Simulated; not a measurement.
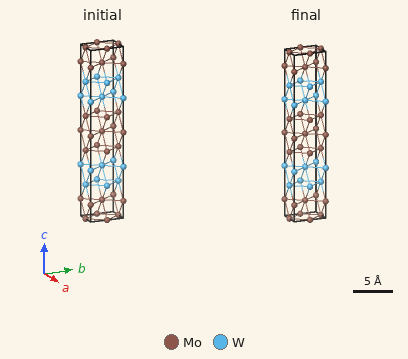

The structure of solid Mo₃W₂ (a generated structure, set up in Fmmm) (coarse preliminary run) before (left) and after (right) a relaxation, at one scale.

The picture is a ball-and-stick view of the conventional cell (4 times the calculation's cell), seen slightly off an axis. Lengths and directions refer to the drawn axes.

Method: DFT PBE, scalar-relativistic, plane waves, PAW. Set-up: plane-wave cutoff 420 eV; k-point mesh 6 × 6 × 6; occupations gaussian; smearing width 0.1 eV; no spin polarisation; cell and atoms relaxed; force threshold 0.04 eV/Å; at most 70 steps.

What changed between the two?

Answer. Over 5 accepted moves (6 points after the start) the energy falls by 151 meV per atom. Largest force component: 0.027 eV/Å at the start, 0.02 eV/Å at the end. The pressure goes from −23.96 to 0.05 GPa. The SCF was repeated once at an unchanged geometry on a basis and grid sized afresh for the cell, which shifted the energy by 0.6 meV per atom at most. The largest moves relative to the cell, 0.011 Å, are those of Mo atoms. By element the largest moves are Mo 0.011 Å, W 0.007 Å. The volume changes by −10.3 %, with a 3.285 → 3.161 Å (−3.8 %), b 4.646 → 4.459 Å (−4.0 %), c 23.229 → 22.556 Å (−2.9 %). Some distances before and after: W–W 3.285 → 3.161 Å, Mo–Mo 2.845 → 2.733 Å, W–W 2.845 → 2.733 Å, W–W 3.285 → 3.181 Å. The space group stays Fmmm (No. 69). The run took 34 s on 4 threads of Intel(R) Xeon(R) Processor @ 2.50GHz (Skylake/Cascade Lake), on a shared host, peak memory 0.54 GiB.
